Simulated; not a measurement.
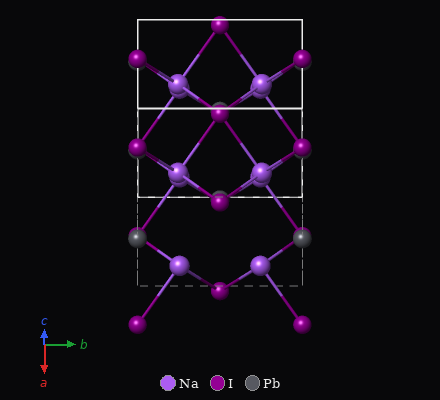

The structure, seen along [101]; the drawing may span several cells.

Given this structure, the geometry relaxed with DFT, PAW plane waves, pbe; the starting structure was generated, so it need not be a known form of this composition, written in its standard cell:

```
CELL_PARAMETERS angstrom
3.97617 0.00000 0.00000
0.00000 6.84794 0.00000
0.00000 0.00000 9.79931
ATOMIC_POSITIONS crystal
Na 0.00000 0.74548 0.22461
Na 0.50000 0.75452 0.77539
Na 0.00000 0.25452 0.22461
Na 0.50000 0.24548 0.77539
I 0.00000 0.50000 0.94009
I 0.50000 0.00000 0.05991
Pb 0.50000 0.50000 0.47028
Pb 0.00000 0.00000 0.52972
```

Q: What does the kinematic electron diffraction pattern along [101] look like at 200 kV (B = 0.5 Å²)?

A: The spots form a rectangular net whose two shortest vectors correspond to d = 6.85 Å and 3.68 Å, 90.0° apart. They are 0 1 0 (itself extinct) and 1 0 -1 (itself too weak to see). The pattern has symmetry 2mm. A screw axis and a glide plane both extinguish reflections such as 0 1 0, 0 3 0, 0 5 0; reflections such as 1 0 -1, 1 -4 -1, 1 4 -1 are allowed by the space group alone, but for these atoms absent or too weak to see.

Strongest reflections with d > 1.05 Å, one of each family (|F|² from tabulated Gaussian fits of the electron scattering factors, times a small damping for the curvature of the Ewald sphere):

```csv
hkl,d (Å),I (strongest = 100)
1 1 -1,3.245,100
0 2 0,3.424,64
0 4 0,1.712,57
1 3 -1,1.940,45
2 2 -2,1.622,38
1 2 -1,2.508,19
```

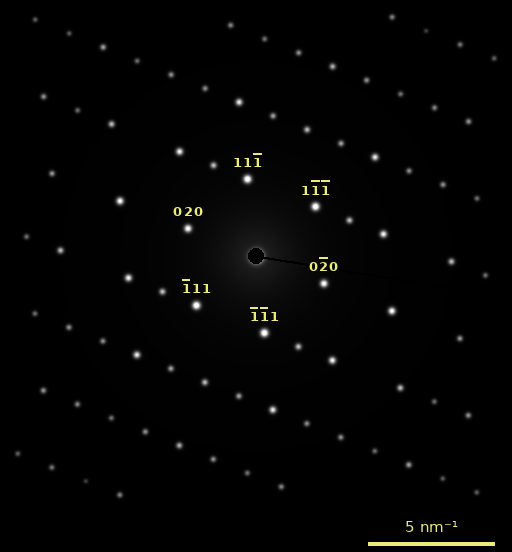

Calculated pattern, seen from the source side with [101] pointing towards the source.

Cost: the run behind this (8 atoms in its input) took 6.3 min (wall time) on 2 threads of Arm Neoverse V2. Launch command: `dft run input.yaml --threads 2 --pin off --max-ram 3584MiB --backend cpu --events-out ev --progress --plain --runs-dir out`. The host was shared, and the program was a development build.
